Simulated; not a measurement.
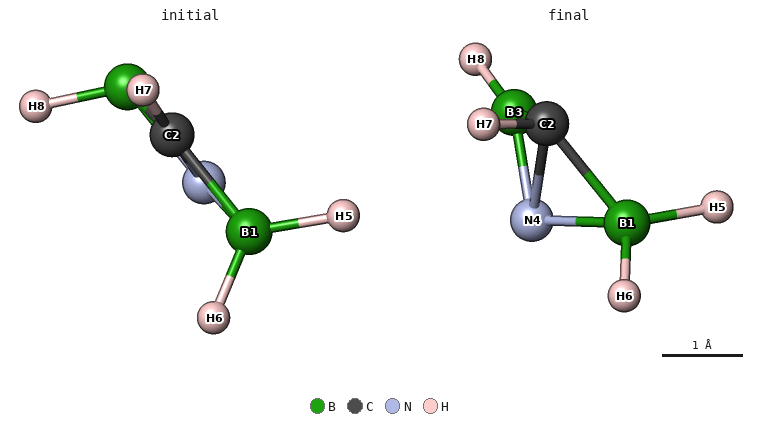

The structure of CH₄B₂N (charge −1) before (left) and after (right) a relaxation, at one scale.

The picture is a ball-and-stick view, seen from a free direction.



All numbers below come from RKS PBE-D4/def2-SVPD.

The input:
```yaml
crystal:
  periodic: [false, false, false]
  atoms:
    - {symbol: B, position_ang: [-0.186830, 1.281863, -0.544085]}
    - {symbol: C, position_ang: [0.171941, 0.294731, 0.608429]}
    - {symbol: B, position_ang: [0.197224, -1.264120, 0.580688]}
    - {symbol: N, position_ang: [-0.154998, -0.264886, -0.546670]}
    - {symbol: H, position_ang: [-1.279561, 1.826991, -0.555330]}
    - {symbol: H, position_ang: [0.704781, 1.868940, -1.137163]}
    - {symbol: H, position_ang: [0.430142, 0.636610, 1.577992]}
    - {symbol: H, position_ang: [1.265838, -1.850515, 0.506008]}
basis:
  gaussian: {orbitals: def2-SVPD}
total_charge: -1
hamiltonian: {xc: pbe, dispersion: d4}
relax: {f_tol: 0.03, max_steps: 250}
```

Run as
```bash
dft run in.yaml --threads 2 --pin off --events-out ev --progress --plain --max-ram 4352MiB
```

Q: Describe what moved and what it gained.

A: Over 11 geometry steps the energy falls by 4.535 eV. The largest force component goes from 4.8 to 0.026 eV/Å. The atom that moves furthest after the best rigid fit is H8 (1.05 Å). Largest moves by element: H 1.05 Å, N 0.82 Å, B 0.36 Å, C 0.31 Å. Some distances before and after: C2–N4 1.325 → 1.697 Å, B3–N4 1.547 → 1.394 Å, C2–H7 1.060 → 1.116 Å, B1–C2 1.559 → 1.604 Å. Bond angles that change, for instance: N4–C2–H7 173.8° → 114.1°, B1–C2–B3 128.6° → 98.7°, C2–B3–H8 119.7° → 149.5°. Cost: 24 s on 2 threads of Arm Neoverse V2 (shared host).
